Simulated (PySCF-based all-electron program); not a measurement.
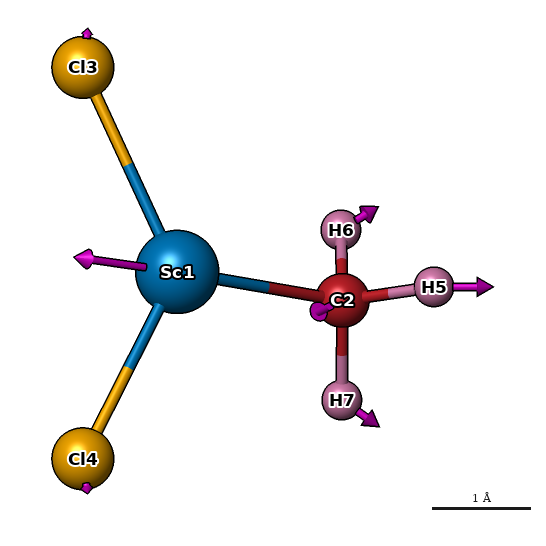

Arrows show the forces on the atoms, 3 Å of arrow for 1 eV/Å; forces under a tenth of the largest aren't drawn. The species is neutral and a spin singlet. Level of theory: PBE, all-electron, scalar-relativistic (Koelling-Harmon), large uncontracted Gaussian sets (PySCF-based all-electron program).

Question: On which atom is the force largest, and how large is it?

Answer: On Sc1: 0.29 eV/Å.

Question: Which bond do the forces act along most?

Answer: Sc1–C2, now 2.130 Å: the forces push its atoms apart, so a first step downhill lengthens it.

List the force components in the frame of the picture (x right, y up, z towards the viewer), in eV/Å.

```
atom     Fx     Fy     Fz
 Sc1  −0.25   0.04   0.15
  C2  −0.07  −0.03  −0.13
 Cl3   0.01   0.04   0.00
 Cl4   0.00  −0.04   0.02
  H5   0.14   0.00  −0.01
  H6   0.08   0.05  −0.03
  H7   0.08  −0.06  −0.01
```
